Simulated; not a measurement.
## BH2Cl: geometry relaxation

- system: BH2Cl
- method: RHF/def2-SVP

The input holds or restrains some coordinates. It belongs to a series of runs on one base structure; here: pulled along the bonds that form and break, towards end A. Figures and captions count atoms from 1; the log counts them from 0 in places.

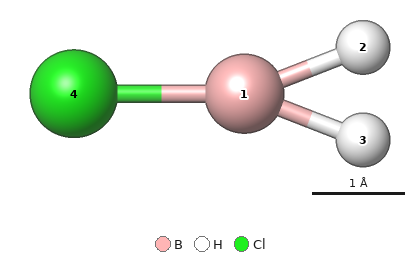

Fig. 1: The structure as given in the input (ball-and-stick view, seen on its broad side; atoms are numbered from 1 in the order of the input). Bond lengths as drawn: B–Cl 1.86 Å and B–H 1.39 Å.

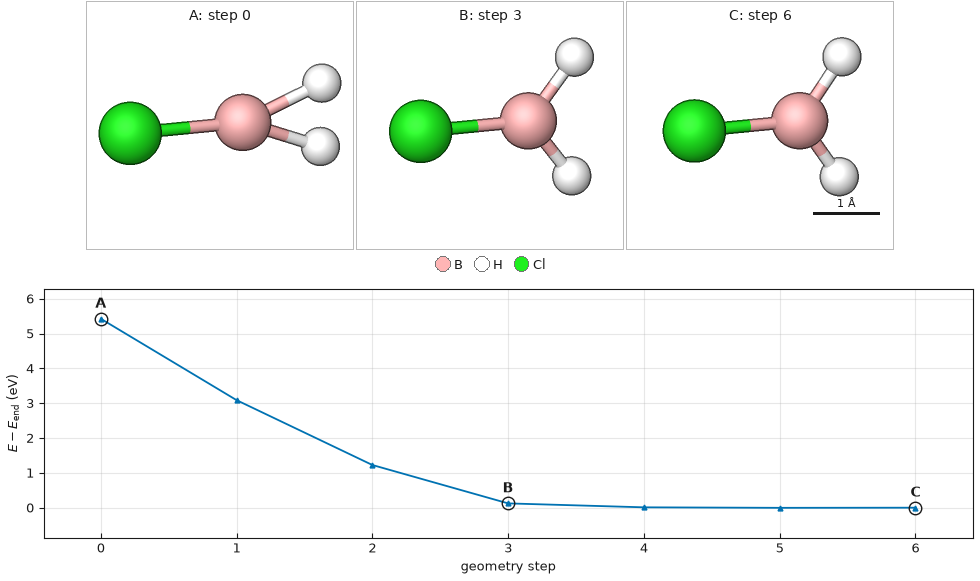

Fig. 2: Frames of the restrained relaxation (ball-and-stick view, seen at a tilt) above the curves, on which the letters mark them (the first geometry is step 0 here and step 1 in the log).

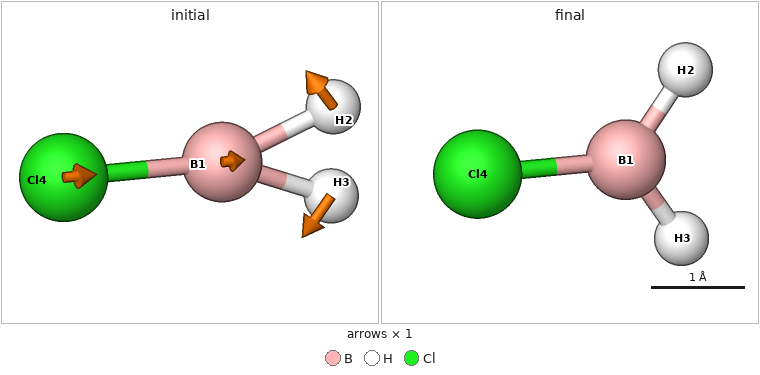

Fig. 3: Before (left) and after (right) the restrained relaxation, at one scale (ball-and-stick view, seen at a tilt). The orange arrows give the displacements, at true length. The largest moves after the best rigid fit, 0.56 Å, are those of H2 and H3. Largest moves by element: H 0.56 Å, Cl 0.40 Å, B 0.28 Å. Among the contacts that change: B1–H2 1.390 → 1.171 Å, B1–Cl4 1.860 → 1.740 Å. Among the angles that change: H2–B1–H3 42.6° → 109.4°, H2–B1–Cl4 158.7° → 125.3°. The energy falls by 5.423 eV in 6 geometry steps. The largest force component goes from 5.5 to 1.1 eV/Å. (Atoms are counted from 1 in the order of the input.)

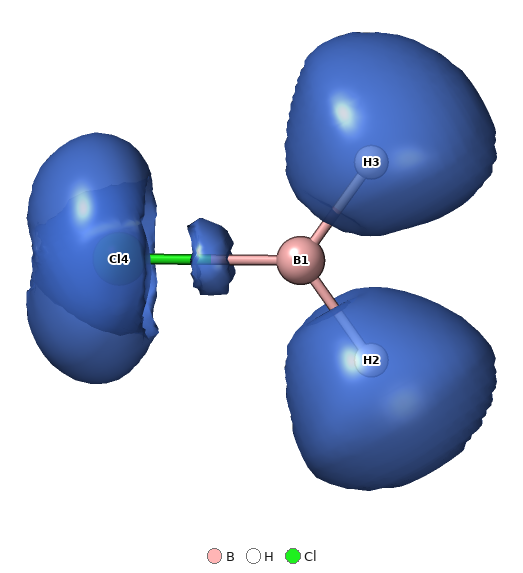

Fig. 4: Isosurface of the ELF at 0.85 (blue), seen face on. Only the valence region is drawn (cores and ρ < 0.01 e/Å³ removed). Values along the shortest contacts: B–H (1.17 Å): the ELF climbs to about 1 towards the hydrogen, as it does in any bond to H; a covalent bond by its length.

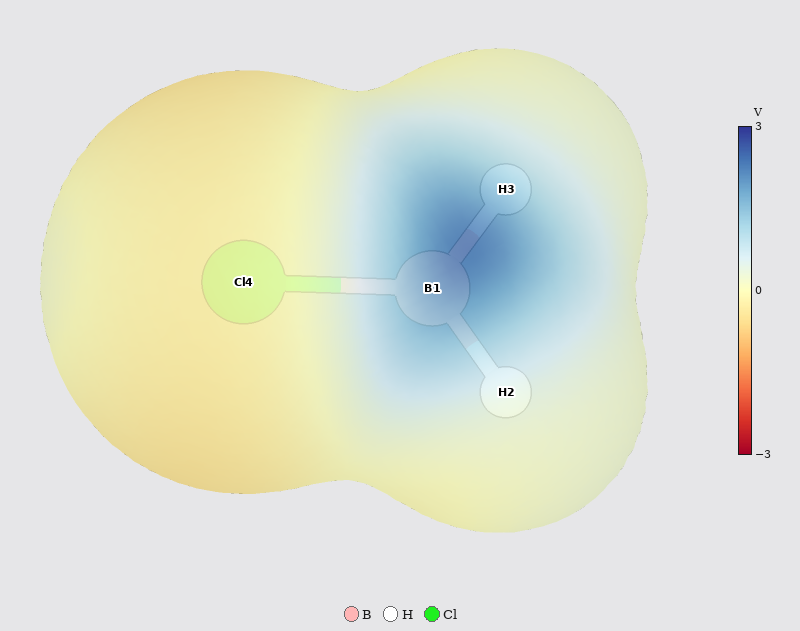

Fig. 5: The molecular electrostatic potential painted on the density surface at 0.002 e/bohr³, seen at a tilt; the colour scale runs from red (negative) to blue (positive).

The input and output of the run follow.

### Input
```yaml
crystal:
  periodic: [false, false, false]
  atoms:
    - { symbol: B, position_ang: [0.0, 0.0, 0.0] }
    - { symbol: H, position_ang: [0.869, 0.0, 1.0849] }
    - { symbol: H, position_ang: [1.374, 0.0, 0.2102] }
    - { symbol: Cl, position_ang: [-1.6108, 0.0, -0.93] }
basis:
  gaussian: { orbitals: def2-SVP }
hamiltonian:
  xc: hf
relax:
  f_tol: 0.15
  max_steps: 25
  restrain:
    - { distance: [1, 2], at: 1.86, k: 30.0 }
    - { distance: [0, 1], at: 1.19, k: 30.0 }
    - { distance: [0, 2], at: 1.19, k: 30.0 }
output:
  orbitals: {}
```

Command:
```bash
dft run input.yaml --threads 1 --pin off --max-ram 2048MiB --backend cpu --events-out ev --progress --plain --runs-dir out
```

### The program's output
```
The last accepted step is kept in [file] (removed where the run ends without a failure and the disk answers)
Engine: dft, aarch64-unknown-linux-gnu
Functional definition: HF
  exchange = exact_x
  correlation = 0
447 factors; integrals over basis functions are off by at most 2.7e-4 eV
mean field evaluation 1: about -13196.7273 eV, gradient 1.3e1 eV
mean field evaluation 2: about -13196.7283 eV, gradient 1.3e1 eV
mean field evaluation 4: about -13197.5275 eV, gradient 1.7e0 eV
mean field evaluation 8: about -13197.5430 eV, gradient 9.1e-5 eV
mean field -13197.54301274 eV, -485.0007601023 hartree, gradient 1.3e-5 eV, S^2 0.000000; 0 other end points of the search recorded, 0 dependent functions left out
the calculation of the forces begins
reference -13197.54301274 eV, -485.0007601023 hartree; 12, 12 occupied and 30, 30 virtual orbitals, 447 factors
relax step   1: F+E_penalty+E_count = -13197.54301274 eV  Δ(F+E_penalty+E_count) = +0.000e0 eV  max|allowed force component| = 5.539e0 eV/Å  E_restraint = 12.03724598 eV  max|allowed force component, restraints' pulls added| = 2.853e1 eV/Å  Δτ_max = 0.0000 Å  (29 SCF iters, accepted)
  distance H 1 - H 2 = 1.0100 Å
  distance B 0 - H 1 = 1.3900 Å
  distance B 0 - H 2 = 1.3900 Å
these checks for a lower state are left out or cut short: starts, cluster_reference, orbital_swaps, neighbouring_geometries, increment
447 factors; integrals over basis functions are off by at most 4.0e-4 eV
mean field evaluation 16: about -13199.8794 eV, gradient 3.8e-2 eV
mean field -13199.87937326 eV, -485.0866197678 hartree, gradient 2.4e-5 eV, S^2 0.000000; 0 other end points of the search recorded, 0 dependent functions left out
the calculation of the forces begins
reference -13199.87937326 eV, -485.0866197678 hartree; 12, 12 occupied and 30, 30 virtual orbitals, 447 factors
relax step   2: F+E_penalty+E_count = -13199.87937326 eV  Δ(F+E_penalty+E_count) = -2.336e0 eV  max|allowed force component| = 4.405e0 eV/Å  E_restraint = 4.04200375 eV  max|allowed force component, restraints' pulls added| = 1.636e1 eV/Å  Δτ_max = 0.1979 Å  (30 SCF iters, accepted)
  distance H 1 - H 2 = 1.3792 Å
  distance B 0 - H 1 = 1.3285 Å
  distance B 0 - H 2 = 1.3284 Å
these checks for a lower state are left out or cut short: starts, cluster_reference, orbital_swaps, neighbouring_geometries, increment
447 factors; integrals over basis functions are off by at most 8.8e-4 eV
mean field -13201.74091611 eV, -485.1550302057 hartree, gradient 1.3e-5 eV, S^2 0.000000; 0 other end points of the search recorded, 0 dependent functions left out
the calculation of the forces begins
reference -13201.74091611 eV, -485.1550302057 hartree; 12, 12 occupied and 30, 30 virtual orbitals, 447 factors
relax step   3: F+E_penalty+E_count = -13201.74091611 eV  Δ(F+E_penalty+E_count) = -1.862e0 eV  max|allowed force component| = 2.917e0 eV/Å  E_restraint = 0.46223329 eV  max|allowed force component, restraints' pulls added| = 5.450e0 eV/Å  Δτ_max = 0.1994 Å  (30 SCF iters, accepted)
  distance H 1 - H 2 = 1.7216 Å
  distance B 0 - H 1 = 1.2663 Å
  distance B 0 - H 2 = 1.2663 Å
these checks for a lower state are left out or cut short: starts, cluster_reference, orbital_swaps, neighbouring_geometries, increment
447 factors; integrals over basis functions are off by at most 1.3e-3 eV
mean field evaluation 32: about -13202.8409 eV, gradient 1.3e-1 eV
mean field -13202.84309984 eV, -485.1955347107 hartree, gradient 1.3e-5 eV, S^2 0.000000; 0 other end points of the search recorded, 0 dependent functions left out
the calculation of the forces begins
reference -13202.84309984 eV, -485.1955347107 hartree; 12, 12 occupied and 30, 30 virtual orbitals, 447 factors
relax step   4: F+E_penalty+E_count = -13202.84309984 eV  Δ(F+E_penalty+E_count) = -1.102e0 eV  max|allowed force component| = 1.241e0 eV/Å  E_restraint = 0.02044731 eV  max|allowed force component, restraints' pulls added| = 1.348e0 eV/Å  Δτ_max = 0.1836 Å  (25 SCF iters, accepted)
  distance H 1 - H 2 = 1.8934 Å
  distance B 0 - H 1 = 1.2012 Å
  distance B 0 - H 2 = 1.2012 Å
these checks for a lower state are left out or cut short: starts, cluster_reference, orbital_swaps, neighbouring_geometries, increment
447 factors; integrals over basis functions are off by at most 1.2e-3 eV
mean field -13202.95602488 eV, -485.1996846295 hartree, gradient 6.7e-5 eV, S^2 0.000000; 0 other end points of the search recorded, 0 dependent functions left out
the calculation of the forces begins
reference -13202.95602488 eV, -485.1996846295 hartree; 12, 12 occupied and 30, 30 virtual orbitals, 447 factors
relax step   5: F+E_penalty+E_count = -13202.95602488 eV  Δ(F+E_penalty+E_count) = -1.129e-1 eV  max|allowed force component| = 1.089e0 eV/Å  E_restraint = 0.04239916 eV  max|allowed force component, restraints' pulls added| = 4.431e-1 eV/Å  Δτ_max = 0.0602 Å  (22 SCF iters, accepted)
  distance H 1 - H 2 = 1.9095 Å
  distance B 0 - H 1 = 1.1763 Å
  distance B 0 - H 2 = 1.1763 Å
these checks for a lower state are left out or cut short: starts, cluster_reference, orbital_swaps, neighbouring_geometries, increment
447 factors; integrals over basis functions are off by at most 1.2e-3 eV
mean field -13202.97041634 eV, -485.2002135058 hartree, gradient 7.5e-5 eV, S^2 0.000000; 0 other end points of the search recorded, 0 dependent functions left out
the calculation of the forces begins
reference -13202.97041634 eV, -485.2002135058 hartree; 12, 12 occupied and 30, 30 virtual orbitals, 447 factors
relax step   6: F+E_penalty+E_count = -13202.97041634 eV  Δ(F+E_penalty+E_count) = -1.439e-2 eV  max|allowed force component| = 1.116e0 eV/Å  E_restraint = 0.05546284 eV  max|allowed force component, restraints' pulls added| = 2.665e-1 eV/Å  Δτ_max = 0.0106 Å  (22 SCF iters, accepted)
  distance H 1 - H 2 = 1.9132 Å
  distance B 0 - H 1 = 1.1691 Å
  distance B 0 - H 2 = 1.1691 Å
these checks for a lower state are left out or cut short: starts, cluster_reference, orbital_swaps, neighbouring_geometries, increment
447 factors; integrals over basis functions are off by at most 1.2e-3 eV
mean field -13202.96637339 eV, -485.2000649299 hartree, gradient 7.3e-5 eV, S^2 0.000000; 0 other end points of the search recorded, 0 dependent functions left out
the calculation of the forces begins
reference -13202.96637339 eV, -485.2000649299 hartree; 12, 12 occupied and 30, 30 virtual orbitals, 447 factors
relax step   7: F+E_penalty+E_count = -13202.96637339 eV  Δ(F+E_penalty+E_count) = +4.043e-3 eV  max|allowed force component| = 1.107e0 eV/Å  E_restraint = 0.05058656 eV  max|allowed force component, restraints' pulls added| = 5.986e-4 eV/Å  Δτ_max = 0.0040 Å  (23 SCF iters, accepted)
  distance H 1 - H 2 = 1.9117 Å
  distance B 0 - H 1 = 1.1712 Å
  distance B 0 - H 2 = 1.1712 Å
447 factors; integrals over basis functions are off by at most 1.2e-3 eV
mean field evaluation 64: about -13202.9662 eV, gradient 1.5e-1 eV
mean field -13202.96637339 eV, -485.2000649299 hartree, gradient 7.3e-5 eV, S^2 0.000000; 1 other end points of the search recorded, 0 dependent functions left out
the calculation of the forces begins
reference -13202.96637339 eV, -485.2000649299 hartree; 12, 12 occupied and 30, 30 virtual orbitals, 447 factors
Total energy: -13202.96637339 eV, -485.2000649299 hartree
Atom 0 at     0.241714     0.000000     0.139580 Å, force     0.562797     0.000000     0.324942 eV/Å
Atom 1 at     0.349998    -0.000000     1.305806 Å, force    -0.826551    -0.000000     0.782281 eV/Å
Atom 2 at     1.305851    -0.000000    -0.349727 Å, force     0.264230    -0.000000    -1.106948 eV/Å
Atom 3 at    -1.265363    -0.000000    -0.730559 Å, force    -0.000476    -0.000000    -0.000275 eV/Å
Dipole moment:     0.122038     0.000000     0.070461 e Å
```

### Trajectory as extended XYZ (Å, eV, eV/Å), 7 frames, from step=1 to step=7
```
4
Properties=species:S:1:pos:R:3:forces:R:3 step=1 energy=-13197.54301
B     0.0000    0.0000    0.0000    3.8978   0.0000   2.2506
H     0.8690    0.0000    1.0849   -5.3937   0.0000   1.7355
H     1.3740    0.0000    0.2102   -1.1937   0.0000  -5.5390
Cl   -1.6108    0.0000   -0.9300    2.6896   0.0000   1.5529
4
Properties=species:S:1:pos:R:3:forces:R:3 step=2 energy=-13199.87937
B     0.0765    0.0000    0.0442    3.2591   0.0000   1.8821
H     0.7150    0.0000    1.2092   -4.4053   0.0000   0.2966
H     1.4046    0.0000    0.0147   -1.9454   0.0000  -3.9636
Cl   -1.5640    0.0000   -0.9030    3.0916   0.0000   1.7849
4
Properties=species:S:1:pos:R:3:forces:R:3 step=3 energy=-13201.74092
B     0.1669    0.0000    0.0964    1.5761   0.0000   0.9099
H     0.5408    0.0000    1.3062   -2.6977   0.0000  -0.5153
H     1.4016    0.0000   -0.1847   -1.7951   0.0000  -2.0786
Cl   -1.4770    0.0000   -0.8528    2.9166   0.0000   1.6840
4
Properties=species:S:1:pos:R:3:forces:R:3 step=4 energy=-13202.84310
B     0.2232    0.0000    0.1289    0.8244   0.0000   0.4759
H     0.3901    0.0000    1.3184   -1.2405   0.0000   0.0970
H     1.3369    0.0000   -0.3213   -0.5364   0.0000  -1.1228
Cl   -1.3180    0.0000   -0.7610    0.9525   0.0000   0.5499
4
Properties=species:S:1:pos:R:3:forces:R:3 step=5 energy=-13202.95602
B     0.2360    0.0000    0.1363    0.8595   0.0000   0.4962
H     0.3536    0.0000    1.3067   -0.8763   0.0000   0.6602
H     1.3084    0.0000   -0.3470    0.1336   0.0000  -1.0890
Cl   -1.2659    0.0000   -0.7308   -0.1167   0.0000  -0.0674
4
Properties=species:S:1:pos:R:3:forces:R:3 step=6 energy=-13202.97042
B     0.2452    0.0000    0.1416    0.3573   0.0000   0.2063
H     0.3490    0.0000    1.3061   -0.8077   0.0000   0.8321
H     1.3056    0.0000   -0.3508    0.3168   0.0000  -1.1155
Cl   -1.2675    0.0000   -0.7318    0.1336   0.0000   0.0771
4
Properties=species:S:1:pos:R:3:forces:R:3 step=7 energy=-13202.96637
B     0.2417    0.0000    0.1396    0.5628   0.0000   0.3249
H     0.3500    0.0000    1.3058   -0.8266   0.0000   0.7823
H     1.3059    0.0000   -0.3497    0.2642   0.0000  -1.1069
Cl   -1.2654    0.0000   -0.7306   -0.0005   0.0000  -0.0003
```

### Key numbers

```tsv
quantity	value
outcome	converged under the restraints of the input
total energy	−13202.9664 eV
mean-field energy	−13202.9664 eV
largest force (length of the vector) at the end, held atoms and coordinates included	1.138 eV/Å
hardware	1 thread of Arm Neoverse V2, 24 GiB of memory available, shared host
wall time	1.9 s
peak memory	0.089 GiB
```
